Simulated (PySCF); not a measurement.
The calculation's input:

```
{"job": {"kind": "nmr", "xc": "PBE0", "basis": "pcSseg-1"}, "charge": 0, "multiplicity": 1}
O      2.471850     1.430611    -0.792275
C      1.645074     0.646884    -0.424238
O      1.029593     0.718625     0.755187
C      1.185933    -0.545692    -1.240577
O      0.180767    -1.316859    -0.670039
Si    -0.800525    -1.168219     0.598127
C     -1.784258     0.525197     0.509388
F     -3.121404     0.369468     0.499236
F     -1.488303     1.227569    -0.609322
F     -1.523912     1.365336     1.537124
H      1.275727     1.515026     1.252813
H      2.059410    -1.184067    -1.424769
H      0.840743    -0.160602    -2.208713
H     -0.220601    -1.204266     1.933203
H     -1.754507    -2.211023     0.262943
```

Command:

```sh
OMP_NUM_THREADS=1 python probes_run.py task.json out
```

Geometry: GFN2-xTB.

Computed with PBE0/pcSseg-1, SCF density, gas phase, non-relativistic (PySCF).

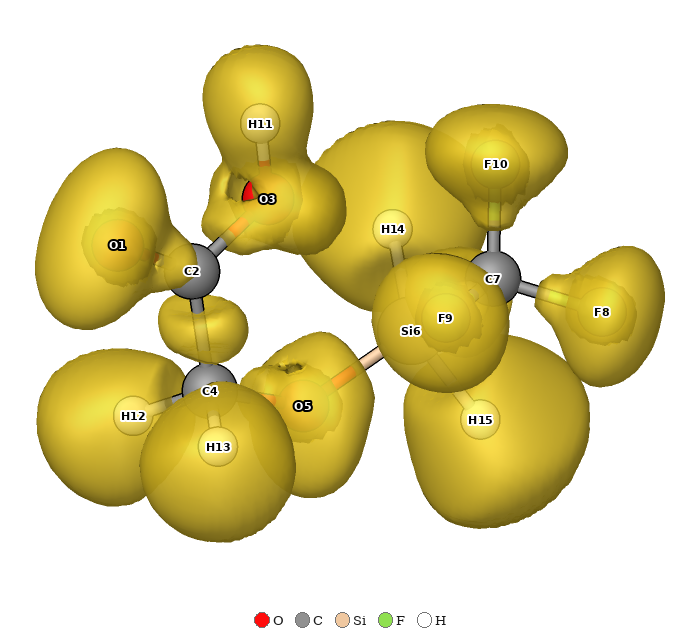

C$_{3}$H$_{5}$F$_{3}$O$_{3}$Si (SMILES O=C(O)CO[SiH2]C(F)(F)F). Isosurface of the ELF at 0.75 (yellow), seen at a tilt. Only the valence region is drawn (cores and ρ < 0.01 e/Å³ removed).

**What do the ELF domains correspond to?**

The surface consists of one region between bonded C–C atoms (shared pairs), one region between bonded C–Si atoms (shared pairs), four regions around hydrogen nuclei, three regions on F in which the atom's valence shell and bonds are merged, two regions on O in which the atom's valence shell and bonds are merged and one joined region spread over several atoms (H, O), in which their bonds and any lone pairs are merged. Profiles from the grid: C–O (1.20 Å): the ELF peaks at about 0.85 between the atoms: a short, multiple covalent bond. C–F (1.35 Å): the ELF peaks at about 0.85 between the atoms: a polar covalent bond.

Run time: the PBE0/pcSseg-1 NMR shielding run behind this (15 atoms in its input) took 54 s (wall time) on one thread of Arm Neoverse V1, with a peak memory of 0.83 GiB. The host was shared with other jobs.
